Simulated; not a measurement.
# How bonds meet in amorphous Ga₂O₃

Amorphous Ga₂O₃ at 5.04 g/cm³. 80 atoms were held at 2800 K for 0.7 ps with the machine-learned potential MACE-MP-0b2 and cooled to 300 K within 2.7 ps, which gives the atoms little time to settle. After that cell and atoms were relaxed with PBE, which took the density from 5.24 to 5.04 g/cm³.

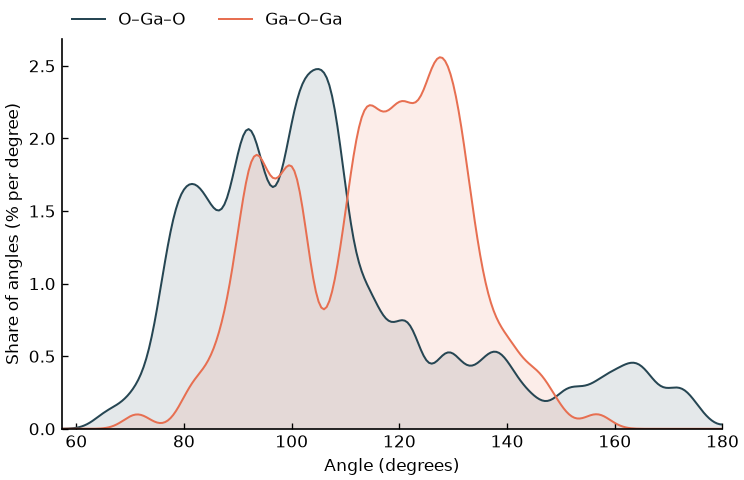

The O–Ga–O angles average 106.5° with a standard deviation of 24.3°; 15 of the 32 Ga atoms have five neighbours, 14 four and 3 six, counted to 2.7 Å. The Ga–O–Ga angles average 114.6° with a standard deviation of 16.5°. The curves are smoothed by 2.5°.

Values given without a source come from calculations.

Run time: 3.8 min on 4 threads of AMD EPYC 7R13 (Zen 3), shared host (cell relaxation, PBE, Ga2O3, 80 atoms, k-mesh 1×1×1, cutoff 420 eV).
